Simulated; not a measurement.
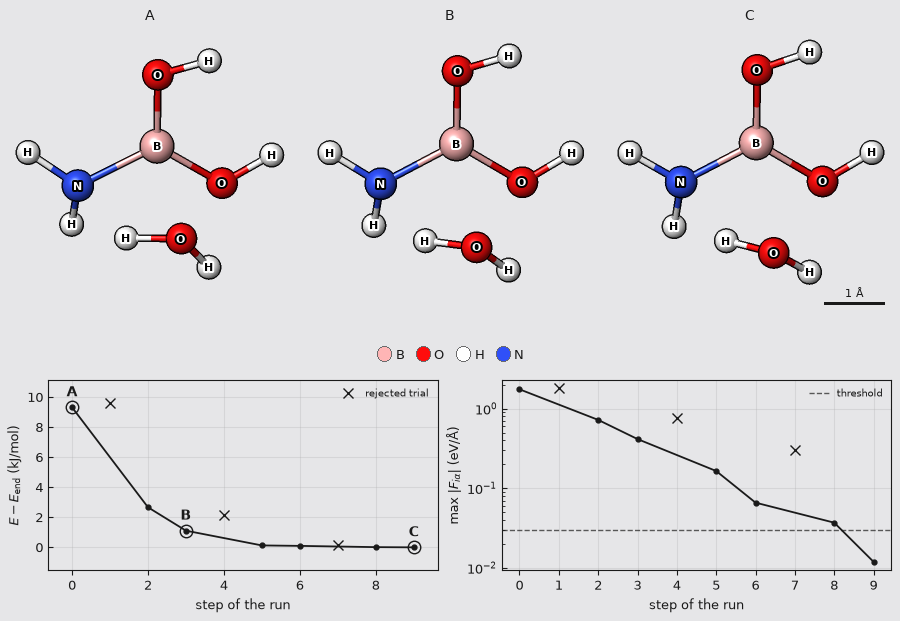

Frames of a relaxation of BNH$_{6}$O$_{3}$, marked on the history of the run. A ball-and-stick model, seen at a tilt.

The run was meant to prepare an end point of a later path (reaction) calculation, from a guessed geometry; whether the relaxed structure still is that end point isn't judged here.

All numbers below come from RKS r2SCAN-D4/def2-SVP.

The input:
```yaml
crystal:
  periodic: [false, false, false]
  atoms:
    - { symbol: B, position_ang: [0.046392, 0.548153, -0.199076] }
    - { symbol: O, position_ang: [-0.19148, -0.411417, 2.225481] }
    - { symbol: H, position_ang: [-1.113731, -0.346858, 1.938734] }
    - { symbol: O, position_ang: [1.225412, -0.075567, -0.506658] }
    - { symbol: H, position_ang: [1.154858, -1.032181, -0.587717] }
    - { symbol: O, position_ang: [-1.219478, 0.056583, -0.440617] }
    - { symbol: H, position_ang: [-1.219494, -0.826068, -0.826671] }
    - { symbol: "N", position_ang: [0.125941, 1.919647, 0.377629] }
    - { symbol: H, position_ang: [1.013068, 2.40566, 0.312773] }
    - { symbol: H, position_ang: [-0.674484, 2.53252, 0.272257] }
    - { symbol: H, position_ang: [0.082795, 0.534327, 2.159466] }
basis:
  gaussian: { orbitals: def2-SVP }
hamiltonian:
  xc: r2scan
  dispersion: d4
relax:
  f_tol: 0.03
  max_steps: 50
```

Run as
```bash
dft run input.yaml --threads 4 --pin off --max-ram 5120MiB --backend cpu --events-out ev --progress --plain --runs-dir out
```

What happens along the run?

The energy falls by 9.32 kJ/mol in 6 accepted moves (9 points after the start). Largest force component: 1.8 eV/Å at the start, 0.012 eV/Å at the end. The line search rejected the trial steps at points 1, 4, 7 of the run, counted from 0. The atom that moves furthest after the best rigid fit is O2 (0.27 Å). Largest moves by element: O 0.27 Å, H 0.21 Å, N 0.08 Å, B 0.06 Å. Near-neighbour distances that change, for instance: B1–N8 1.490 → 1.424 Å, O2–H11 0.987 → 0.974 Å. Bond angles that change, for instance: B1–N8–H9 117.6° → 120.0°, B1–N8–H10 118.3° → 120.6°. The run took 18 s on 4 threads of Arm Neoverse V1 (shared host), peak memory 0.16 GiB. From step 0 to 3: O2 moves most (0.17 Å), energy −8.21 kJ/mol. From step 3 to 9: O2 moves most (0.10 Å), energy −1.11 kJ/mol.

| step | E − E(0), kJ/mol | largest force component, eV/Å | note |
| --- | --- | --- | --- |
| 0 | 0.00 | 1.7572 |  |
| 1 | 0.30 | 1.8024 | rejected |
| 2 | -6.65 | 0.7252 |  |
| 3 | -8.21 | 0.4163 |  |
| 4 | -7.20 | 0.7623 | rejected |
| 5 | -9.19 | 0.1653 |  |
| 6 | -9.22 | 0.0662 |  |
| 7 | -9.16 | 0.3022 | rejected |
| 8 | -9.31 | 0.0371 |  |
| 9 | -9.32 | 0.0120 |  |

Limits of the set-up: the start holds two separate molecules, 2.3 Å apart at their closest, whose relative position is a soft coordinate.
